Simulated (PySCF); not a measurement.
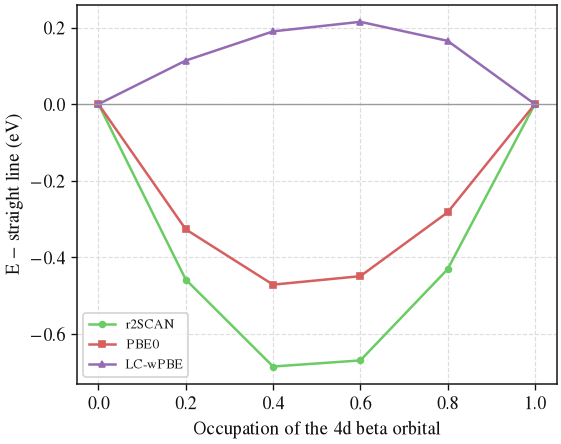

One 4d beta orbital of Tc⁻ ([Kr] 4d⁶ 5s²) is emptied in steps. The plot gives the energy less the straight line between the integer ends. PySCF, aug-cc-pVDZ-PP with a 28-electron core potential, unrestricted single determinants, no spin-orbit coupling.

> Describe the curvature of each method.

r2SCAN: convex (delocalisation error), largest departure −0.68 eV, removal energy 0.4883 eV; PBE0: convex (delocalisation error), largest departure −0.47 eV, removal energy 0.5974 eV; LC-wPBE: concave (localisation error), largest departure 0.21 eV, removal energy 0.4026 eV. The measured removal energy is 0.5500 eV. The exact energy is a straight line between whole electron numbers.

Run times: 3 timed runs behind this took 4.4 to 11 s of wall time each, on one thread of Arm Neoverse V2. The hosts were shared with other jobs.
